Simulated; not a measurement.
**TaN$_{2}$H$_{4}$ClF$_{2}$: molecular dynamics (part 1 of 3)**

TaN$_{2}$H$_{4}$ClF$_{2}$, computed with RKS PBE-D4/def2-SVP.

It belongs to a series of runs on one base structure; here: dynamics from the last frame of an earlier run. Figures and captions count atoms from 1; the log counts them from 0 in places.

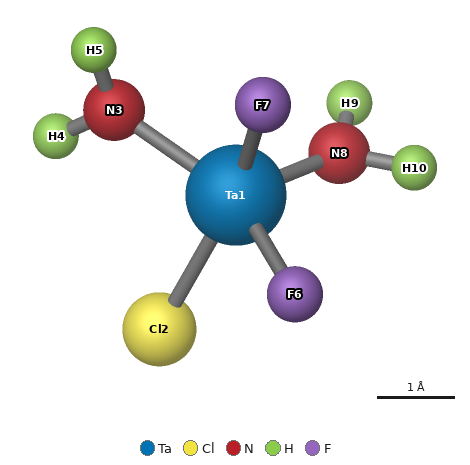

Figure 1. The input geometry (ball-and-stick view, seen at a tilt; atoms are numbered from 1 in the order of the input). Sticks mark near contacts.

## The input
```yaml
crystal:
  periodic: [false, false, false]
  atoms:
    - { symbol: Ta, position_ang: [-0.03958, -0.163458, 0.113038] }
    - { symbol: Cl, position_ang: [2.155052, -1.058774, 0.233506] }
    - { symbol: "N", position_ang: [0.039283, 0.158873, 2.070007] }
    - { symbol: H, position_ang: [0.855287, -0.154346, 2.639372] }
    - { symbol: H, position_ang: [-0.542702, 0.868112, 2.525028] }
    - { symbol: F, position_ang: [0.360243, 0.564118, -1.631449] }
    - { symbol: F, position_ang: [-1.438674, 1.139391, 0.051147] }
    - { symbol: "N", position_ang: [-1.037875, -1.80452, -0.114473] }
    - { symbol: H, position_ang: [-1.503973, -2.557676, 0.452825] }
    - { symbol: H, position_ang: [-1.481951, -1.982189, -1.021221] }
basis:
  gaussian: { orbitals: def2-SVP }
hamiltonian:
  xc: pbe
  dispersion: d4
md:
  timestep: 1.0
  n_steps: 100
  ensemble: nve
  temperature: 700.0
  initial_velocities: maxwell_boltzmann
  seed: 118026
```

Hardware: 2 threads of Intel Xeon @ 2.50GHz (Skylake/Cascade Lake), 189 GiB of memory available, shared host.

Launched with:
```bash
dft run input.yaml --threads 2 --pin off --max-ram 3072MiB --backend cpu --events-out ev --progress --plain --runs-dir out
```

## Log
```
Engine: dft, x86_64-unknown-linux-gnu
Functional definition: PBE
  parameter kappa = 0.804
  parameter beta = 0.06672455060314922
  exchange = pbe_x(kappa = kappa, mu = beta*pi^2/3)
  correlation = pbe_c(beta = beta)
1371 factors; their error is unknown
mean field evaluation 1: about -22518.3321 eV, gradient 9.9e1 eV
mean field evaluation 2: about -22339.8743 eV, gradient 2.7e2 eV
mean field evaluation 4: about -22535.9608 eV, gradient 2.4e1 eV
mean field evaluation 8: about -22537.5014 eV, gradient 3.3e-1 eV
mean field evaluation 16: about -22537.4247 eV, gradient 2.5e-2 eV
mean field -22537.42472444 eV, -828.2350822082 hartree, gradient 1.3e-5 eV, S^2 0.000000; 0 other end points of the search recorded, 0 dependent functions left out
the calculation of the forces begins
reference -22537.42479032 eV, -828.2350846290 hartree; 33, 33 occupied and 93, 93 virtual orbitals, 1371 factors
md step     0: t =     0.00 fs  T =   700.0 K  F+E_penalty+E_count = -22537.64109650 eV  E_kin = 0.723856 eV  conserved = -22536.91724051 eV  (33 SCF iters)
these checks for a lower state are left out or cut short: starts, cluster_reference, orbital_swaps, neighbouring_geometries, increment
1371 factors; their error is unknown
mean field -22537.41446020 eV, -828.2347050043 hartree, gradient 1.8e-5 eV, S^2 0.000000; 0 other end points of the search recorded, 0 dependent functions left out
the calculation of the forces begins
reference -22537.41452602 eV, -828.2347074228 hartree; 33, 33 occupied and 93, 93 virtual orbitals, 1371 factors
md step     1: t =     1.00 fs  T =   690.5 K  F+E_penalty+E_count = -22537.63071625 eV  E_kin = 0.714009 eV  conserved = -22536.91670681 eV  (31 SCF iters, 3 dispersion substeps)
[... from here on the SCF iterations and repeated set-up lines of each step are left out, up to the last step ...]
md step     2: t =     2.00 fs  T =   672.8 K  F+E_penalty+E_count = -22537.61099875 eV  E_kin = 0.695780 eV  conserved = -22536.91521877 eV  (31 SCF iters, 3 dispersion substeps)
md step     3: t =     3.00 fs  T =   664.8 K  F+E_penalty+E_count = -22537.60308238 eV  E_kin = 0.687492 eV  conserved = -22536.91559060 eV  (31 SCF iters, 3 dispersion substeps)
md step     4: t =     4.00 fs  T =   659.3 K  F+E_penalty+E_count = -22537.60027175 eV  E_kin = 0.681796 eV  conserved = -22536.91847580 eV  (31 SCF iters, 3 dispersion substeps)
md step     5: t =     5.00 fs  T =   624.1 K  F+E_penalty+E_count = -22537.56402811 eV  E_kin = 0.645318 eV  conserved = -22536.91870999 eV  (31 SCF iters, 3 dispersion substeps)
md step     6: t =     6.00 fs  T =   557.7 K  F+E_penalty+E_count = -22537.49233393 eV  E_kin = 0.576722 eV  conserved = -22536.91561193 eV  (31 SCF iters, 3 dispersion substeps)
md step     7: t =     7.00 fs  T =   494.8 K  F+E_penalty+E_count = -22537.42662727 eV  E_kin = 0.511652 eV  conserved = -22536.91497515 eV  (31 SCF iters, 3 dispersion substeps)
md step     8: t =     8.00 fs  T =   446.7 K  F+E_penalty+E_count = -22537.37801930 eV  E_kin = 0.461928 eV  conserved = -22536.91609169 eV  (31 SCF iters, 3 dispersion substeps)
md step     9: t =     9.00 fs  T =   401.7 K  F+E_penalty+E_count = -22537.33133467 eV  E_kin = 0.415338 eV  conserved = -22536.91599630 eV  (32 SCF iters, 3 dispersion substeps)
md step    10: t =    10.00 fs  T =   359.0 K  F+E_penalty+E_count = -22537.28633085 eV  E_kin = 0.371199 eV  conserved = -22536.91513189 eV  (31 SCF iters, 3 dispersion substeps)
md step    11: t =    11.00 fs  T =   332.1 K  F+E_penalty+E_count = -22537.25730276 eV  E_kin = 0.343458 eV  conserved = -22536.91384446 eV  (32 SCF iters, 3 dispersion substeps)
md step    12: t =    12.00 fs  T =   339.6 K  F+E_penalty+E_count = -22537.26464846 eV  E_kin = 0.351161 eV  conserved = -22536.91348758 eV  (31 SCF iters, 3 dispersion substeps)
md step    13: t =    13.00 fs  T =   383.2 K  F+E_penalty+E_count = -22537.31208076 eV  E_kin = 0.396245 eV  conserved = -22536.91583606 eV  (31 SCF iters, 3 dispersion substeps)
md step    14: t =    14.00 fs  T =   434.9 K  F+E_penalty+E_count = -22537.36710740 eV  E_kin = 0.449691 eV  conserved = -22536.91741669 eV  (31 SCF iters, 3 dispersion substeps)
md step    15: t =    15.00 fs  T =   476.5 K  F+E_penalty+E_count = -22537.40851495 eV  E_kin = 0.492714 eV  conserved = -22536.91580046 eV  (31 SCF iters, 3 dispersion substeps)
md step    16: t =    16.00 fs  T =   522.9 K  F+E_penalty+E_count = -22537.45600839 eV  E_kin = 0.540695 eV  conserved = -22536.91531326 eV  (32 SCF iters, 3 dispersion substeps)
md step    17: t =    17.00 fs  T =   579.2 K  F+E_penalty+E_count = -22537.51560977 eV  E_kin = 0.598892 eV  conserved = -22536.91671755 eV  (31 SCF iters, 3 dispersion substeps)
md step    18: t =    18.00 fs  T =   626.3 K  F+E_penalty+E_count = -22537.56537363 eV  E_kin = 0.647664 eV  conserved = -22536.91770941 eV  (31 SCF iters, 3 dispersion substeps)
md step    19: t =    19.00 fs  T =   647.6 K  F+E_penalty+E_count = -22537.58739071 eV  E_kin = 0.669643 eV  conserved = -22536.91774799 eV  (31 SCF iters, 3 dispersion substeps)
md step    20: t =    20.00 fs  T =   643.9 K  F+E_penalty+E_count = -22537.58208127 eV  E_kin = 0.665862 eV  conserved = -22536.91621896 eV  (31 SCF iters, 3 dispersion substeps)
md step    21: t =    21.00 fs  T =   638.4 K  F+E_penalty+E_count = -22537.57455761 eV  E_kin = 0.660159 eV  conserved = -22536.91439891 eV  (33 SCF iters, 3 dispersion substeps)
md step    22: t =    22.00 fs  T =   653.2 K  F+E_penalty+E_count = -22537.59100402 eV  E_kin = 0.675486 eV  conserved = -22536.91551799 eV  (31 SCF iters, 3 dispersion substeps)
md step    23: t =    23.00 fs  T =   675.6 K  F+E_penalty+E_count = -22537.61616539 eV  E_kin = 0.698593 eV  conserved = -22536.91757283 eV  (31 SCF iters, 3 dispersion substeps)
md step    24: t =    24.00 fs  T =   681.5 K  F+E_penalty+E_count = -22537.62134909 eV  E_kin = 0.704723 eV  conserved = -22536.91662569 eV  (31 SCF iters, 3 dispersion substeps)
md step    25: t =    25.00 fs  T =   677.1 K  F+E_penalty+E_count = -22537.61566913 eV  E_kin = 0.700164 eV  conserved = -22536.91550562 eV  (31 SCF iters, 3 dispersion substeps)
md step    26: t =    26.00 fs  T =   673.2 K  F+E_penalty+E_count = -22537.61274889 eV  E_kin = 0.696119 eV  conserved = -22536.91662998 eV  (31 SCF iters, 3 dispersion substeps)
md step    27: t =    27.00 fs  T =   658.4 K  F+E_penalty+E_count = -22537.59842262 eV  E_kin = 0.680842 eV  conserved = -22536.91758066 eV  (31 SCF iters, 3 dispersion substeps)
md step    28: t =    28.00 fs  T =   620.3 K  F+E_penalty+E_count = -22537.55893546 eV  E_kin = 0.641435 eV  conserved = -22536.91750035 eV  (31 SCF iters, 3 dispersion substeps)
md step    29: t =    29.00 fs  T =   561.0 K  F+E_penalty+E_count = -22537.49651820 eV  E_kin = 0.580087 eV  conserved = -22536.91643169 eV  (31 SCF iters, 3 dispersion substeps)
md step    30: t =    30.00 fs  T =   498.1 K  F+E_penalty+E_count = -22537.42976660 eV  E_kin = 0.515095 eV  conserved = -22536.91467208 eV  (32 SCF iters, 3 dispersion substeps)
md step    31: t =    31.00 fs  T =   453.3 K  F+E_penalty+E_count = -22537.38381980 eV  E_kin = 0.468798 eV  conserved = -22536.91502210 eV  (31 SCF iters, 3 dispersion substeps)
md step    32: t =    32.00 fs  T =   421.2 K  F+E_penalty+E_count = -22537.35277071 eV  E_kin = 0.435507 eV  conserved = -22536.91726362 eV  (31 SCF iters, 3 dispersion substeps)
md step    33: t =    33.00 fs  T =   376.7 K  F+E_penalty+E_count = -22537.30633337 eV  E_kin = 0.389494 eV  conserved = -22536.91683929 eV  (32 SCF iters, 3 dispersion substeps)
md step    34: t =    34.00 fs  T =   325.1 K  F+E_penalty+E_count = -22537.25043264 eV  E_kin = 0.336200 eV  conserved = -22536.91423236 eV  (32 SCF iters, 3 dispersion substeps)
md step    35: t =    35.00 fs  T =   296.7 K  F+E_penalty+E_count = -22537.22077140 eV  E_kin = 0.306844 eV  conserved = -22536.91392748 eV  (32 SCF iters, 3 dispersion substeps)
md step    36: t =    36.00 fs  T =   297.6 K  F+E_penalty+E_count = -22537.22308762 eV  E_kin = 0.307715 eV  conserved = -22536.91537290 eV  (32 SCF iters, 3 dispersion substeps)
md step    37: t =    37.00 fs  T =   307.6 K  F+E_penalty+E_count = -22537.23489285 eV  E_kin = 0.318090 eV  conserved = -22536.91680267 eV  (32 SCF iters, 3 dispersion substeps)
md step    38: t =    38.00 fs  T =   305.4 K  F+E_penalty+E_count = -22537.23300763 eV  E_kin = 0.315789 eV  conserved = -22536.91721845 eV  (32 SCF iters, 3 dispersion substeps)
md step    39: t =    39.00 fs  T =   288.4 K  F+E_penalty+E_count = -22537.21352263 eV  E_kin = 0.298277 eV  conserved = -22536.91524571 eV  (32 SCF iters, 3 dispersion substeps)
md step    40: t =    40.00 fs  T =   281.9 K  F+E_penalty+E_count = -22537.20539885 eV  E_kin = 0.291524 eV  conserved = -22536.91387513 eV  (31 SCF iters, 3 dispersion substeps)
md step    41: t =    41.00 fs  T =   300.9 K  F+E_penalty+E_count = -22537.22710103 eV  E_kin = 0.311164 eV  conserved = -22536.91593676 eV  (32 SCF iters, 3 dispersion substeps)
md step    42: t =    42.00 fs  T =   321.7 K  F+E_penalty+E_count = -22537.25032788 eV  E_kin = 0.332687 eV  conserved = -22536.91764044 eV  (32 SCF iters, 3 dispersion substeps)
md step    43: t =    43.00 fs  T =   324.4 K  F+E_penalty+E_count = -22537.25135314 eV  E_kin = 0.335505 eV  conserved = -22536.91584797 eV  (33 SCF iters, 3 dispersion substeps)
md step    44: t =    44.00 fs  T =   329.7 K  F+E_penalty+E_count = -22537.25467340 eV  E_kin = 0.340945 eV  conserved = -22536.91372837 eV  (33 SCF iters, 3 dispersion substeps)
md step    45: t =    45.00 fs  T =   364.5 K  F+E_penalty+E_count = -22537.29113668 eV  E_kin = 0.376890 eV  conserved = -22536.91424644 eV  (31 SCF iters, 3 dispersion substeps)
md step    46: t =    46.00 fs  T =   424.1 K  F+E_penalty+E_count = -22537.35470688 eV  E_kin = 0.438587 eV  conserved = -22536.91611984 eV  (31 SCF iters, 3 dispersion substeps)
md step    47: t =    47.00 fs  T =   483.1 K  F+E_penalty+E_count = -22537.41694556 eV  E_kin = 0.499530 eV  conserved = -22536.91741544 eV  (31 SCF iters, 3 dispersion substeps)
md step    48: t =    48.00 fs  T =   525.1 K  F+E_penalty+E_count = -22537.45932104 eV  E_kin = 0.542971 eV  conserved = -22536.91635043 eV  (31 SCF iters, 3 dispersion substeps)
md step    49: t =    49.00 fs  T =   562.6 K  F+E_penalty+E_count = -22537.49673316 eV  E_kin = 0.581821 eV  conserved = -22536.91491169 eV  (31 SCF iters, 3 dispersion substeps)
md step    50: t =    50.00 fs  T =   610.9 K  F+E_penalty+E_count = -22537.54811103 eV  E_kin = 0.631771 eV  conserved = -22536.91634028 eV  (31 SCF iters, 3 dispersion substeps)
md step    51: t =    51.00 fs  T =   653.0 K  F+E_penalty+E_count = -22537.59366911 eV  E_kin = 0.675284 eV  conserved = -22536.91838481 eV  (31 SCF iters, 3 dispersion substeps)
md step    52: t =    52.00 fs  T =   664.7 K  F+E_penalty+E_count = -22537.60497772 eV  E_kin = 0.687403 eV  conserved = -22536.91757517 eV  (32 SCF iters, 3 dispersion substeps)
md step    53: t =    53.00 fs  T =   654.5 K  F+E_penalty+E_count = -22537.59240953 eV  E_kin = 0.676795 eV  conserved = -22536.91561439 eV  (32 SCF iters, 3 dispersion substeps)
md step    54: t =    54.00 fs  T =   645.0 K  F+E_penalty+E_count = -22537.58271141 eV  E_kin = 0.666952 eV  conserved = -22536.91575935 eV  (32 SCF iters, 3 dispersion substeps)
md step    55: t =    55.00 fs  T =   637.5 K  F+E_penalty+E_count = -22537.57585681 eV  E_kin = 0.659209 eV  conserved = -22536.91664800 eV  (31 SCF iters, 3 dispersion substeps)
md step    56: t =    56.00 fs  T =   620.7 K  F+E_penalty+E_count = -22537.55907479 eV  E_kin = 0.641904 eV  conserved = -22536.91717087 eV  (31 SCF iters, 3 dispersion substeps)
md step    57: t =    57.00 fs  T =   588.8 K  F+E_penalty+E_count = -22537.52558221 eV  E_kin = 0.608881 eV  conserved = -22536.91670108 eV  (31 SCF iters, 3 dispersion substeps)
md step    58: t =    58.00 fs  T =   551.0 K  F+E_penalty+E_count = -22537.48487763 eV  E_kin = 0.569825 eV  conserved = -22536.91505238 eV  (31 SCF iters, 3 dispersion substeps)
md step    59: t =    59.00 fs  T =   526.1 K  F+E_penalty+E_count = -22537.45937938 eV  E_kin = 0.544014 eV  conserved = -22536.91536566 eV  (31 SCF iters, 3 dispersion substeps)
md step    60: t =    60.00 fs  T =   509.3 K  F+E_penalty+E_count = -22537.44395344 eV  E_kin = 0.526629 eV  conserved = -22536.91732459 eV  (31 SCF iters, 3 dispersion substeps)
md step    61: t =    61.00 fs  T =   477.1 K  F+E_penalty+E_count = -22537.41079105 eV  E_kin = 0.493313 eV  conserved = -22536.91747820 eV  (30 SCF iters, 3 dispersion substeps)
md step    62: t =    62.00 fs  T =   426.0 K  F+E_penalty+E_count = -22537.35645975 eV  E_kin = 0.440542 eV  conserved = -22536.91591773 eV  (31 SCF iters, 3 dispersion substeps)
md step    63: t =    63.00 fs  T =   374.0 K  F+E_penalty+E_count = -22537.30216039 eV  E_kin = 0.386729 eV  conserved = -22536.91543098 eV  (34 SCF iters, 3 dispersion substeps)
md step    64: t =    64.00 fs  T =   330.3 K  F+E_penalty+E_count = -22537.25720352 eV  E_kin = 0.341519 eV  conserved = -22536.91568487 eV  (31 SCF iters, 3 dispersion substeps)
md step    65: t =    65.00 fs  T =   294.0 K  F+E_penalty+E_count = -22537.21965718 eV  E_kin = 0.304024 eV  conserved = -22536.91563335 eV  (31 SCF iters, 3 dispersion substeps)
md step    66: t =    66.00 fs  T =   266.5 K  F+E_penalty+E_count = -22537.19071761 eV  E_kin = 0.275554 eV  conserved = -22536.91516335 eV  (31 SCF iters, 3 dispersion substeps)
md step    67: t =    67.00 fs  T =   256.9 K  F+E_penalty+E_count = -22537.17947589 eV  E_kin = 0.265653 eV  conserved = -22536.91382261 eV  (31 SCF iters, 3 dispersion substeps)
md step    68: t =    68.00 fs  T =   280.1 K  F+E_penalty+E_count = -22537.20368488 eV  E_kin = 0.289622 eV  conserved = -22536.91406309 eV  (31 SCF iters, 3 dispersion substeps)
md step    69: t =    69.00 fs  T =   331.4 K  F+E_penalty+E_count = -22537.25858153 eV  E_kin = 0.342696 eV  conserved = -22536.91588541 eV  (31 SCF iters, 3 dispersion substeps)
md step    70: t =    70.00 fs  T =   388.4 K  F+E_penalty+E_count = -22537.31794534 eV  E_kin = 0.401613 eV  conserved = -22536.91633188 eV  (31 SCF iters, 3 dispersion substeps)
md step    71: t =    71.00 fs  T =   443.1 K  F+E_penalty+E_count = -22537.37371729 eV  E_kin = 0.458198 eV  conserved = -22536.91551915 eV  (31 SCF iters, 3 dispersion substeps)
md step    72: t =    72.00 fs  T =   501.1 K  F+E_penalty+E_count = -22537.43452972 eV  E_kin = 0.518169 eV  conserved = -22536.91636117 eV  (31 SCF iters, 3 dispersion substeps)
md step    73: t =    73.00 fs  T =   551.0 K  F+E_penalty+E_count = -22537.48790272 eV  E_kin = 0.569770 eV  conserved = -22536.91813287 eV  (31 SCF iters, 3 dispersion substeps)
md step    74: t =    74.00 fs  T =   573.1 K  F+E_penalty+E_count = -22537.51036042 eV  E_kin = 0.592616 eV  conserved = -22536.91774427 eV  (31 SCF iters, 3 dispersion substeps)
md step    75: t =    75.00 fs  T =   570.7 K  F+E_penalty+E_count = -22537.50662795 eV  E_kin = 0.590116 eV  conserved = -22536.91651225 eV  (31 SCF iters, 3 dispersion substeps)
md step    76: t =    76.00 fs  T =   560.8 K  F+E_penalty+E_count = -22537.49564454 eV  E_kin = 0.579892 eV  conserved = -22536.91575263 eV  (31 SCF iters, 3 dispersion substeps)
md step    77: t =    77.00 fs  T =   554.4 K  F+E_penalty+E_count = -22537.48911842 eV  E_kin = 0.573317 eV  conserved = -22536.91580128 eV  (32 SCF iters, 3 dispersion substeps)
md step    78: t =    78.00 fs  T =   549.7 K  F+E_penalty+E_count = -22537.48496845 eV  E_kin = 0.568383 eV  conserved = -22536.91658526 eV  (31 SCF iters, 3 dispersion substeps)
md step    79: t =    79.00 fs  T =   537.5 K  F+E_penalty+E_count = -22537.47208817 eV  E_kin = 0.555817 eV  conserved = -22536.91627108 eV  (31 SCF iters, 3 dispersion substeps)
md step    80: t =    80.00 fs  T =   522.9 K  F+E_penalty+E_count = -22537.45548165 eV  E_kin = 0.540674 eV  conserved = -22536.91480760 eV  (32 SCF iters, 3 dispersion substeps)
md step    81: t =    81.00 fs  T =   522.2 K  F+E_penalty+E_count = -22537.45499515 eV  E_kin = 0.539970 eV  conserved = -22536.91502545 eV  (32 SCF iters, 3 dispersion substeps)
md step    82: t =    82.00 fs  T =   531.9 K  F+E_penalty+E_count = -22537.46693599 eV  E_kin = 0.549977 eV  conserved = -22536.91695885 eV  (32 SCF iters, 3 dispersion substeps)
md step    83: t =    83.00 fs  T =   530.0 K  F+E_penalty+E_count = -22537.46507702 eV  E_kin = 0.548037 eV  conserved = -22536.91704015 eV  (32 SCF iters, 3 dispersion substeps)
md step    84: t =    84.00 fs  T =   511.7 K  F+E_penalty+E_count = -22537.44558069 eV  E_kin = 0.529178 eV  conserved = -22536.91640253 eV  (31 SCF iters, 3 dispersion substeps)
md step    85: t =    85.00 fs  T =   484.2 K  F+E_penalty+E_count = -22537.41719192 eV  E_kin = 0.500743 eV  conserved = -22536.91644874 eV  (33 SCF iters, 3 dispersion substeps)
md step    86: t =    86.00 fs  T =   450.3 K  F+E_penalty+E_count = -22537.38195514 eV  E_kin = 0.465663 eV  conserved = -22536.91629243 eV  (32 SCF iters, 3 dispersion substeps)
md step    87: t =    87.00 fs  T =   411.3 K  F+E_penalty+E_count = -22537.34178657 eV  E_kin = 0.425278 eV  conserved = -22536.91650843 eV  (31 SCF iters, 3 dispersion substeps)
md step    88: t =    88.00 fs  T =   366.3 K  F+E_penalty+E_count = -22537.29478936 eV  E_kin = 0.378762 eV  conserved = -22536.91602713 eV  (31 SCF iters, 3 dispersion substeps)
md step    89: t =    89.00 fs  T =   324.1 K  F+E_penalty+E_count = -22537.24958011 eV  E_kin = 0.335169 eV  conserved = -22536.91441089 eV  (33 SCF iters, 3 dispersion substeps)
md step    90: t =    90.00 fs  T =   304.1 K  F+E_penalty+E_count = -22537.22875108 eV  E_kin = 0.314452 eV  conserved = -22536.91429873 eV  (32 SCF iters, 3 dispersion substeps)
md step    91: t =    91.00 fs  T =   306.2 K  F+E_penalty+E_count = -22537.23295764 eV  E_kin = 0.316598 eV  conserved = -22536.91635942 eV  (32 SCF iters, 3 dispersion substeps)
md step    92: t =    92.00 fs  T =   308.5 K  F+E_penalty+E_count = -22537.23535207 eV  E_kin = 0.319024 eV  conserved = -22536.91632850 eV  (31 SCF iters, 3 dispersion substeps)
md step    93: t =    93.00 fs  T =   311.2 K  F+E_penalty+E_count = -22537.23632335 eV  E_kin = 0.321767 eV  conserved = -22536.91455649 eV  (31 SCF iters, 3 dispersion substeps)
md step    94: t =    94.00 fs  T =   331.8 K  F+E_penalty+E_count = -22537.25837073 eV  E_kin = 0.343130 eV  conserved = -22536.91524098 eV  (32 SCF iters, 3 dispersion substeps)
md step    95: t =    95.00 fs  T =   363.8 K  F+E_penalty+E_count = -22537.29294036 eV  E_kin = 0.376172 eV  conserved = -22536.91676823 eV  (32 SCF iters, 3 dispersion substeps)
md step    96: t =    96.00 fs  T =   386.0 K  F+E_penalty+E_count = -22537.31653244 eV  E_kin = 0.399165 eV  conserved = -22536.91736782 eV  (32 SCF iters, 3 dispersion substeps)
md step    97: t =    97.00 fs  T =   389.1 K  F+E_penalty+E_count = -22537.31911539 eV  E_kin = 0.402401 eV  conserved = -22536.91671393 eV  (32 SCF iters, 3 dispersion substeps)
md step    98: t =    98.00 fs  T =   383.3 K  F+E_penalty+E_count = -22537.31140675 eV  E_kin = 0.396386 eV  conserved = -22536.91502087 eV  (31 SCF iters, 3 dispersion substeps)
md step    99: t =    99.00 fs  T =   390.2 K  F+E_penalty+E_count = -22537.31813066 eV  E_kin = 0.403523 eV  conserved = -22536.91460780 eV  (31 SCF iters, 3 dispersion substeps)
these checks for a lower state are left out or cut short: starts, cluster_reference, orbital_swaps, neighbouring_geometries, increment
1371 factors; their error is unknown
mean field -22537.12547991 eV, -828.2240851743 hartree, gradient 1.9e-5 eV, S^2 0.000000; 0 other end points of the search recorded, 0 dependent functions left out
the calculation of the forces begins
reference -22537.12554506 eV, -828.2240875684 hartree; 33, 33 occupied and 93, 93 virtual orbitals, 1371 factors
1371 factors; their error is unknown
mean field evaluation 832: about -22537.1254 eV, gradient 2.6e-1 eV
mean field -22537.12547991 eV, -828.2240851743 hartree, gradient 2.1e-5 eV, S^2 0.000000; 1 other end points of the search recorded, 0 dependent functions left out
the calculation of the forces begins
reference -22537.12554506 eV, -828.2240875684 hartree; 33, 33 occupied and 93, 93 virtual orbitals, 1371 factors
md step   100: t =   100.00 fs  T =   412.8 K  F+E_penalty+E_count = -22537.34371792 eV  E_kin = 0.426906 eV  conserved = -22536.91681228 eV  (33 SCF iters, 3 dispersion substeps)
```

Timing: the PBE-D4/def2-SVP dynamics run behind this (10 atoms in its input) took 9.9 min of wall time on 2 threads of Intel Xeon at 2.5 GHz (Skylake/Cascade Lake). The machine was shared, and the program was a development build.
